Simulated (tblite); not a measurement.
## Run report: CH₁₀NOSi₃, geometry relaxation (part 1 of 2)

System: CH₁₀NOSi₃, multiplicity 2.
Method: GFN2-xTB geometry optimisation, gas phase (tblite 0.8.0).

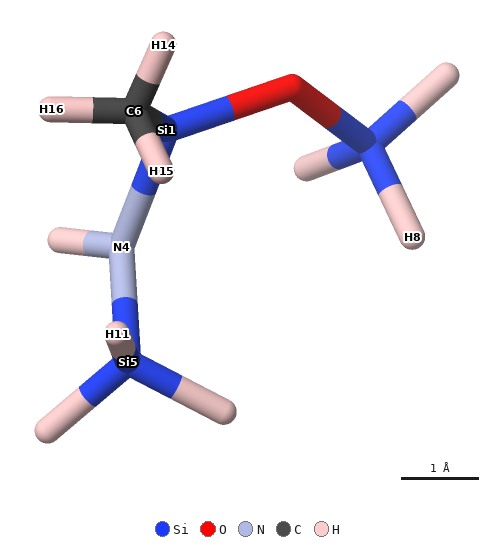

*The starting structure (stick view, seen at a tilt; atoms are numbered from 1 in the order of the input).*

The input
```
{"job": {"kind": "relax", "xc": "GFN2-xTB", "basis": "xTB"}, "charge": 0, "multiplicity": 2}
Si     0.047280    -1.687310     1.083022
O      1.462375    -0.855344     1.797430
Si     1.360629     0.604164     2.808847
N     -1.561122    -0.887400     1.284187
Si    -2.183348     0.021366    -0.180266
C      0.369924    -2.494487    -0.545674
H      2.561631     0.752329     3.542385
H      1.131737     1.732802     1.987301
H      0.284550     0.471792     3.723027
H     -2.237810    -1.377673     1.847898
H     -1.694471    -0.594237    -1.348231
H     -3.622661    -0.006067    -0.135754
H     -1.756248     1.370661    -0.125695
H      1.291557    -2.895194    -0.556073
H      0.276394    -1.810487    -1.308012
H     -0.371798    -3.272377    -0.671703
```

The first line tells a small driver script what to run in tblite; the rest is the geometry in Å.

Launched with:
```bash
OMP_NUM_THREADS=1 python <driver script> task.json out
```

What the program printed
```
step      E/eV     max force
  0    -529.31976    3.408
  1    -529.98984    2.140
  2    -530.24280    1.144
  3    -530.30317    0.805
  4    -530.41741    1.165
  5    -530.46867    0.807
  6    -530.50932    0.404
  7    -530.52817    0.410
  8    -530.56774    0.693
  9    -530.59248    0.593
 10    -530.61177    0.371
 11    -530.62488    0.301
 12    -530.64185    0.427
 13    -530.65659    0.432
 14    -530.66747    0.279
 15    -530.67644    0.251
 16    -530.68587    0.253
 17    -530.69520    0.257
 18    -530.70297    0.192
 19    -530.70865    0.199
 20    -530.71335    0.185
 21    -530.71766    0.181
 22    -530.72116    0.219
 23    -530.72477    0.169
 24    -530.72965    0.206
 25    -530.73455    0.252
 26    -530.74040    0.198
 27    -530.74442    0.130
 28    -530.74724    0.156
 29    -530.75014    0.199
 30    -530.75291    0.185
 31    -530.75528    0.120
 32    -530.75694    0.096
 33    -530.75806    0.089
 34    -530.75900    0.111
 35    -530.76007    0.120
 36    -530.76139    0.117
 37    -530.76297    0.122
 38    -530.76481    0.118
 39    -530.76694    0.118
 40    -530.76937    0.127
 41    -530.77205    0.145
 42    -530.77442    0.123
 43    -530.77622    0.108
 44    -530.77745    0.086
 45    -530.77878    0.083
 46    -530.78051    0.109
 47    -530.78217    0.095
 48    -530.78326    0.070
 49    -530.78404    0.077
 50    -530.78495    0.088
 51    -530.78627    0.126
 52    -530.78802    0.119
 53    -530.78922    0.057
 54    -530.78966    0.041
 55    -530.79003    0.053
 56    -530.79049    0.065
 57    -530.79117    0.077
 58    -530.79192    0.076
 59    -530.79265    0.119
 60    -530.79327    0.083
 61    -530.79400    0.059
 62    -530.79446    0.053
 63    -530.79504    0.087
 64    -530.79566    0.065
 65    -530.79612    0.051
 66    -530.79640    0.038
 67    -530.79661    0.038
 68    -530.79682    0.046
 69    -530.79704    0.044
 70    -530.79728    0.042
 71    -530.79756    0.045
 72    -530.79791    0.055
 73    -530.79833    0.059
 74    -530.79876    0.053
 75    -530.79914    0.048
 76    -530.79939    0.033
 77    -530.79955    0.029
 78    -530.79967    0.029
 79    -530.79980    0.024
 80    -530.79993    0.027
 81    -530.80007    0.026
 82    -530.80017    0.025
 83    -530.80025    0.025
 84    -530.80033    0.022
 85    -530.80039    0.023
 86    -530.80045    0.017
 87    -530.80049    0.018
 88    -530.80053    0.017
 89    -530.80058    0.019
 90    -530.80063    0.019
 91    -530.80068    0.016
 92    -530.80071    0.015
 93    -530.80073    0.010
 94    -530.80074    0.010
 95    -530.80075    0.012
 96    -530.80077    0.012
 97    -530.80079    0.015
 98    -530.80081    0.013
 99    -530.80083    0.012
100    -530.80085    0.013
101    -530.80087    0.014
102    -530.80091    0.018
103    -530.80095    0.022
104    -530.80103    0.026
105    -530.80115    0.036
106    -530.80131    0.049
107    -530.80149    0.059
108    -530.80171    0.060
109    -530.80196    0.048
110    -530.80222    0.035
111    -530.80245    0.037
112    -530.80262    0.030
113    -530.80270    0.026
114    -530.80276    0.050
115    -530.80285    0.023
116    -530.80296    0.019
117    -530.80307    0.027
118    -530.80316    0.035
119    -530.80321    0.016
120    -530.80324    0.018
121    -530.80326    0.016
122    -530.80331    0.019
123    -530.80336    0.026
124    -530.80342    0.026
125    -530.80349    0.020
126    -530.80357    0.023
127    -530.80369    0.033
128    -530.80387    0.035
129    -530.80406    0.041
130    -530.80405    0.062
131    -530.80441    0.040
132    -530.80460    0.036
133    -530.80536    0.046
134    -530.80595    0.072
135    -530.80666    0.076
136    -530.80735    0.059
137    -530.80783    0.074
138    -530.80821    0.062
139    -530.80858    0.039
140    -530.80904    0.059
141    -530.80931    0.042
142    -530.80947    0.040
143    -530.80958    0.030
144    -530.80968    0.025
145    -530.80976    0.020
146    -530.80981    0.015
147    -530.80984    0.015
148    -530.80987    0.013
149    -530.80990    0.011
150    -530.80994    0.011
151    -530.80996    0.011
152    -530.80999    0.012
153    -530.81002    0.010
154    -530.81005    0.012
155    -530.81008    0.016
156    -530.81012    0.018
157    -530.81016    0.015
158    -530.81019    0.012
159    -530.81021    0.011
160    -530.81024    0.011
161    -530.81028    0.014
162    -530.81033    0.015
163    -530.81037    0.012
164    -530.81041    0.015
165    -530.81043    0.015
166    -530.81046    0.015
167    -530.81049    0.014
168    -530.81052    0.013
169    -530.81055    0.012
170    -530.81057    0.014
171    -530.81060    0.019
172    -530.81063    0.019
173    -530.81067    0.018
174    -530.81072    0.022
175    -530.81080    0.021
176    -530.81090    0.029
177    -530.81103    0.032
178    -530.81117    0.029
179    -530.81137    0.035
180    -530.81160    0.053
181    -530.81186    0.048
182    -530.81207    0.035
183    -530.81228    0.030
184    -530.81245    0.039
185    -530.81269    0.048
186    -530.81296    0.050
187    -530.81319    0.034
188    -530.81328    0.063
189    -530.81338    0.036
190    -530.81346    0.019
191    -530.81355    0.032
192    -530.81361    0.035
193    -530.81369    0.032
194    -530.81376    0.019
195    -530.81381    0.027
196    -530.81386    0.020
197    -530.81390    0.031
198    -530.81397    0.025
199    -530.81405    0.061
200    -530.81417    0.035
201    -530.81417    0.035
202    -530.81636    0.063
203    -530.81688    0.153
204    -530.81895    0.088
205    -530.81868    0.289
206    -530.82035    0.467
207    -530.82113    0.228
208    -530.82251    0.102
209    -530.82399    0.182
210    -530.82563    0.196
211    -530.82578    0.213
212    -530.82722    0.130
213    -530.82786    0.136
214    -530.82911    0.085
215    -530.82919    0.196
216    -530.83027    0.077
217    -530.82877    0.202
218    -530.83128    0.057
219    -530.83080    0.117
220    -530.83187    0.028
221    -530.83194    0.103
222    -530.83218    0.051
223    -530.83219    0.073
224    -530.83273    0.084
225    -530.83270    0.107
226    -530.83305    0.058
227    -530.83319    0.107
228    -530.83351    0.097
229    -530.83392    0.073
230    -530.83423    0.145
231    -530.83444    0.128
232    -530.83423    0.328
233    -530.83534    0.108
234    -530.83553    0.122
235    -530.83653    0.089
236    -530.83666    0.107
237    -530.83725    0.128
238    -530.83782    0.062
239    -530.83847    0.087
240    -530.83861    0.143
241    -530.83615    0.320
242    -530.83860    0.153
243    -530.83838    0.156
244    -530.83939    0.036
245    -530.83942    0.064
246    -530.83958    0.030
247    -530.83968    0.030
248    -530.83983    0.028
249    -530.83986    0.049
250    -530.84003    0.024
251    -530.84008    0.036
252    -530.84019    0.050
253    -530.84038    0.072
254    -530.84063    0.058
255    -530.84085    0.035
256    -530.84103    0.037
257    -530.84113    0.034
258    -530.84127    0.032
259    -530.84119    0.056
260    -530.84144    0.035
261    -530.84150    0.058
262    -530.84168    0.024
263    -530.84184    0.027
264    -530.84195    0.023
265    -530.84206    0.020
266    -530.84209    0.011
267    -530.84211    0.008
268    -530.84211    0.004
```

Trajectory as extended XYZ (Å, eV, eV/Å), 14 of the 26 frames kept, from step=0 to step=268
```
16
Properties=species:S:1:pos:R:3:forces:R:3 step=0 energy=-529.31976
Si    0.0473   -1.6873    1.0830    0.3090   1.1530   3.1920
O     1.4624   -0.8553    1.7974   -2.2940   1.5480   0.3900
Si    1.3606    0.6042    2.8088    0.0590  -2.6650  -1.7460
N    -1.5611   -0.8874    1.2842    0.8800   0.4870  -2.0150
Si   -2.1833    0.0214   -0.1803   -0.0470  -1.0180   2.4580
C     0.3699   -2.4945   -0.5457   -2.2940  -0.0910   0.8950
H     2.5616    0.7523    3.5424    0.9900  -0.1730   0.2990
H     1.1317    1.7328    1.9873   -0.1290   0.7600  -0.7910
H     0.2845    0.4718    3.7230   -0.7740  -0.2420   0.5400
H    -2.2378   -1.3777    1.8479    0.1400   0.1150  -0.1070
H    -1.6945   -0.5942   -1.3482    0.3560  -0.5530  -1.1170
H    -3.6227   -0.0061   -0.1358   -0.4410  -0.1370   0.0580
H    -1.7562    1.3707   -0.1257    0.4560   0.9600   0.1280
H     1.2916   -2.8952   -0.5561    3.0530  -1.4490  -0.1460
H     0.2764   -1.8105   -1.3080   -0.1980   1.4410  -1.8830
H    -0.3718   -3.2724   -0.6717   -0.0670  -0.1360  -0.1560
16
Properties=species:S:1:pos:R:3:forces:R:3 step=22 energy=-530.72116
Si   -0.0371   -1.8410    1.2499    0.0210  -0.0020  -0.0820
O     1.0276   -0.6992    1.7594   -0.0210  -0.0220   0.0390
Si    1.2650    0.5927    2.7074   -0.0080  -0.0490   0.0160
N    -1.6088   -1.1237    1.0730   -0.1790   0.0500   0.0690
Si   -2.1645   -0.0135   -0.1378   -0.1020   0.0560   0.0410
C     0.4703   -2.5000   -0.4599   -0.0330   0.0600   0.1090
H     2.6100    0.3891    3.2327    0.0190   0.0320  -0.0140
H     1.1074    1.8096    1.9192    0.0510   0.0240  -0.1320
H     0.2524    0.6021    3.7625   -0.0150  -0.0350   0.0750
H    -2.1763   -1.1134    1.9086    0.0720  -0.0340  -0.0630
H    -1.7705   -0.4914   -1.4628   -0.0060  -0.0800   0.0270
H    -3.6210   -0.0302    0.0364    0.0420   0.0470  -0.0470
H    -1.6406    1.3516    0.0155    0.0050  -0.0100   0.0540
H     1.4723   -2.9205   -0.4688   -0.1210   0.0080  -0.0370
H     0.4223   -1.6795   -1.1751    0.0720  -0.1160  -0.0060
H    -0.2500   -3.2601   -0.7576    0.2010   0.0700  -0.0500
16
Properties=species:S:1:pos:R:3:forces:R:3 step=44 energy=-530.77745
Si   -0.1773   -1.9006    1.2287   -0.0190  -0.0070   0.0350
O     0.8827   -0.8305    1.8704    0.0170  -0.0080   0.0570
Si    1.2614    0.5433    2.6308    0.0140   0.0150   0.0430
N    -1.7402   -1.1477    1.0812   -0.0340  -0.0200  -0.0270
Si   -2.2393    0.0261   -0.0954    0.0130  -0.0150   0.0310
C     0.5717   -2.4480   -0.4288   -0.0230   0.0010  -0.0120
H     2.6367    0.3236    3.0754   -0.0260   0.0390  -0.0520
H     1.1026    1.6520    1.6887    0.0520  -0.0060  -0.0190
H     0.3549    0.7288    3.7662   -0.0120  -0.0120   0.0050
H    -2.2951   -1.1747    1.9238    0.0170   0.0150  -0.0820
H    -1.8585   -0.5297   -1.3977   -0.0190   0.0630   0.0420
H    -3.6928    0.1467    0.0457    0.0330  -0.0310   0.0070
H    -1.6235    1.3483    0.1075    0.0060  -0.0610  -0.0320
H     1.5662   -2.8577   -0.2854    0.0070   0.0080   0.0040
H     0.6502   -1.6003   -1.1063   -0.0070   0.0090   0.0110
H    -0.0409   -3.2072   -0.9021   -0.0190   0.0110  -0.0110
16
Properties=species:S:1:pos:R:3:forces:R:3 step=66 energy=-530.79640
Si   -0.2316   -1.9586    1.2786   -0.0050   0.0130   0.0120
O     0.7563   -0.9443    2.0983   -0.0190   0.0090  -0.0090
Si    1.2667    0.5121    2.5846   -0.0190   0.0010  -0.0240
N    -1.7913   -1.2272    1.0293   -0.0100   0.0030   0.0120
Si   -2.2440    0.0187   -0.0888   -0.0020   0.0060  -0.0020
C     0.6099   -2.3702   -0.3735    0.0100  -0.0100   0.0110
H     2.6693    0.2994    2.9286    0.0090  -0.0010   0.0000
H     1.1062    1.4725    1.4900    0.0170  -0.0040   0.0120
H     0.4540    0.8986    3.7382   -0.0020   0.0010  -0.0030
H    -2.4122   -1.3051    1.8188   -0.0100  -0.0280   0.0150
H    -1.9372   -0.4640   -1.4367    0.0220  -0.0070   0.0190
H    -3.6855    0.1965    0.1017    0.0240  -0.0040  -0.0030
H    -1.5455    1.2878    0.1560    0.0050  -0.0020  -0.0130
H     1.5917   -2.8039   -0.2141    0.0150   0.0090   0.0010
H     0.7326   -1.4635   -0.9626   -0.0140  -0.0040  -0.0030
H     0.0193   -3.0763   -0.9458   -0.0200   0.0190  -0.0270
```

Timing: the GFN2-xTB geometry optimisation behind this (16 atoms in its input) took 7.5 s of wall time on one thread of Intel Xeon 6975P-C. The host was shared, so the time is rough.
